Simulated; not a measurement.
# Band line-up in PtSe₂ on HfS₂

One sheet of PtSe₂ on one of HfS₂, each strained by 1.13 % to share one cell. The atoms are relaxed. Colours show on which sheet each state lies. Calculated with the PBEsol functional (a plane-wave cutoff of 420 eV and 12 × 12 × 1 k-points). Zero is the highest filled state on the path.

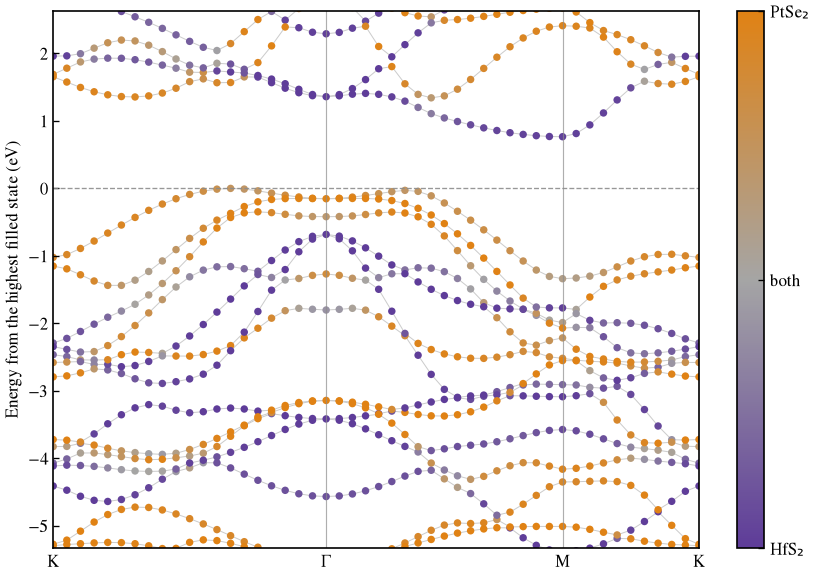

The highest filled state on the path, between Γ and K, about 35 % of the way from Γ, lies mostly on PtSe₂; the lowest empty one, at M, lies mostly on HfS₂. The gap between them is 0.77 eV, which PBEsol as a rule makes too small. Electrons would gather on HfS₂ and holes on PtSe₂: a type-II line-up. The functional's gap error differs between the two materials, which can move close edges past each other. In this stacking the facing Se and S atoms sit right on top of each other, which isn't how such sheets settle by themselves. Spin–orbit coupling is left out; a second run with it takes the gap on the mesh from 0.79 to 0.71 eV.

Cost of the run (SCF, states at listed k-points, fields at the nuclei and DOS, PBEsol, HfPtSe2S2, 6 atoms, k-mesh 12×12×1, cutoff 420 eV): 12 s of wall time on 8 threads of Arm Neoverse V2, shared host.
